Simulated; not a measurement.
## Run report: NH3O, frequency calculation

The run: frequency calculation of NH3O (hydroxylamine), SMILES NO. Method and program: HF/STO-3G, RHF.

The geometry was optimised with HF/STO-3G. Figures and captions count atoms from 1; the log counts them from 0 in places.

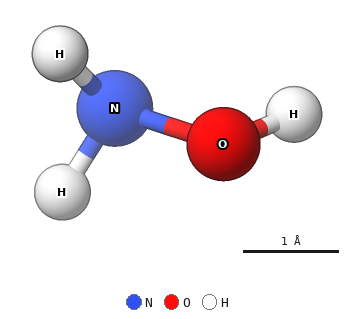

The structure as given in the input (ball-and-stick view, seen at a tilt). Bond lengths as drawn: H–N 1.04 Å, H–O 1.00 Å and N–O 1.43 Å.

Input:
```yaml
crystal:
  periodic: [false, false, false]
  atoms:
    - symbol: N
      position_ang: [-0.151290, -0.354701, -0.329895]
    - symbol: O
      position_ang: [0.359823, 0.670436, 0.521689]
    - symbol: H
      position_ang: [-0.173351, -1.207674, 0.271661]
    - symbol: H
      position_ang: [-1.161039, -0.117309, -0.448055]
    - symbol: H
      position_ang: [1.125868, 1.009238, -0.015390]
basis:
  gaussian:
    orbitals: STO-3G
total_charge: 0
hamiltonian:
  xc: hf
phonons:
  temperatures: {t_min: 298.15, t_max: 298.15, t_step: 1}
```

Launch command:
```bash
dft run in.yaml --threads 1 --pin off --max-ram 3480MiB --events-out events.jsonl --progress --plain --runs-dir runs
```

Output:
```
Functional definition: HF
  name "HF"
  exchange = exact_x
  correlation = 0
192 factors; integrals over basis functions are off by at most 5.2e-6 eV
mean field evaluation 1: about -3516.6138 eV, gradient 1.3e1 eV
mean field evaluation 2: about -3516.7253 eV, gradient 1.3e1 eV
mean field evaluation 4: about -3517.4227 eV, gradient 8.8e-1 eV
mean field evaluation 8: about -3517.4271 eV, gradient 2.0e-2 eV
mean field -3517.42714049 eV, -129.2630632152 hartree, gradient 6.4e-5 eV, S^2 0.000000; 0 other end points of the search recorded, 0 dependent functions left out
the calculation of the forces begins
reference -3517.42714049 eV, -129.2630632152 hartree; 9, 9 occupied and 4, 4 virtual orbitals, 192 factors
these checks for a lower state are left out or cut short: stability, starts, cluster_reference, orbital_swaps, neighbouring_geometries, increment
192 factors; integrals over basis functions are off by at most 5.2e-6 eV
mean field evaluation 16: about -3517.4269 eV, gradient 4.4e-7 eV
mean field -3517.42692677 eV, -129.2630553614 hartree, gradient 8.9e-7 eV, S^2 0.000000; 0 other end points of the search recorded, 0 dependent functions left out
[... from here on the field's lines of each further geometry are left out, up to the last ...]
the calculation of the forces begins
reference -3517.42706878 eV, -129.2630605799 hartree; 9, 9 occupied and 4, 4 virtual orbitals, 192 factors
these checks for a lower state are left out or cut short: stability, starts, cluster_reference, orbital_swaps, neighbouring_geometries, increment
192 factors; integrals over basis functions are off by at most 5.2e-6 eV
mean field -3517.42707019 eV, -129.2630606317 hartree, gradient 8.9e-7 eV, S^2 0.000000; 0 other end points of the search recorded, 0 dependent functions left out
the calculation of the forces begins
reference -3517.42707019 eV, -129.2630606317 hartree; 9, 9 occupied and 4, 4 virtual orbitals, 192 factors
Total energy: -3517.42714049 eV, -129.2630632152 hartree
Atom 0 at    -0.151290    -0.354701    -0.329895 Å, force     0.000765     0.000850     0.000338 eV/Å
Atom 1 at     0.359823     0.670436     0.521689 Å, force    -0.000667    -0.000978    -0.000300 eV/Å
Atom 2 at    -0.173351    -1.207674     0.271661 Å, force     0.000081     0.000129     0.000196 eV/Å
Atom 3 at    -1.161039    -0.117309    -0.448055 Å, force    -0.000009     0.000213     0.000054 eV/Å
Atom 4 at     1.125868     1.009238    -0.015390 Å, force    -0.000170    -0.000214    -0.000287 eV/Å
Dipole moment:    -0.065292    -0.052727     0.009981 e Å
Vibrations: 303.01 1304.85 1381.83 1514.59 1710.22 2004.35 3811.84 4000.28 4197.83 cm⁻¹, zero-point energy 1.254025 eV
```

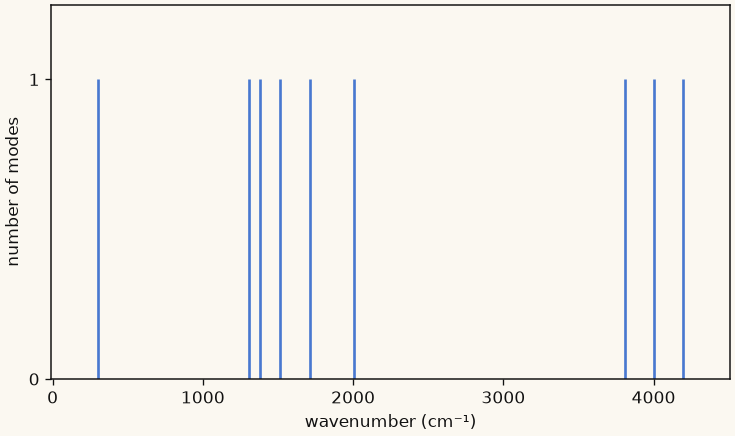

Harmonic vibrational wavenumbers from the force constants; neighbouring modes closer than 18 cm⁻¹ are counted in one stick. 9 modes from 303 to 4198 cm⁻¹, none imaginary.

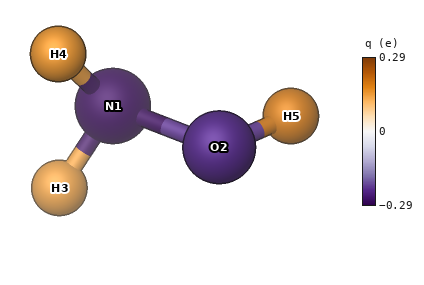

Mulliken charges, as the colour of each atom (ball-and-stick view, seen at a tilt; atoms are numbered from 1 in the order of the input). By element: N −0.28, O −0.22 and H +0.15 to +0.19 e.

Summary:

| quantity | value |
| --- | --- |
| outcome | converged |
| total energy | −129.263063 hartree |
| basis functions | 13 |
| largest force | 0.001 eV/Å |
| zero-point energy | 0.046085 hartree |
| dipole moment | 0.41 D |
| wavenumbers, lowest and highest | 303 and 4198 cm⁻¹ |
| hardware | 1 thread of Arm Neoverse V2, 24 GiB of memory available, shared host |
| wall time | 1.7 s |
| peak memory | 0.081 GiB |
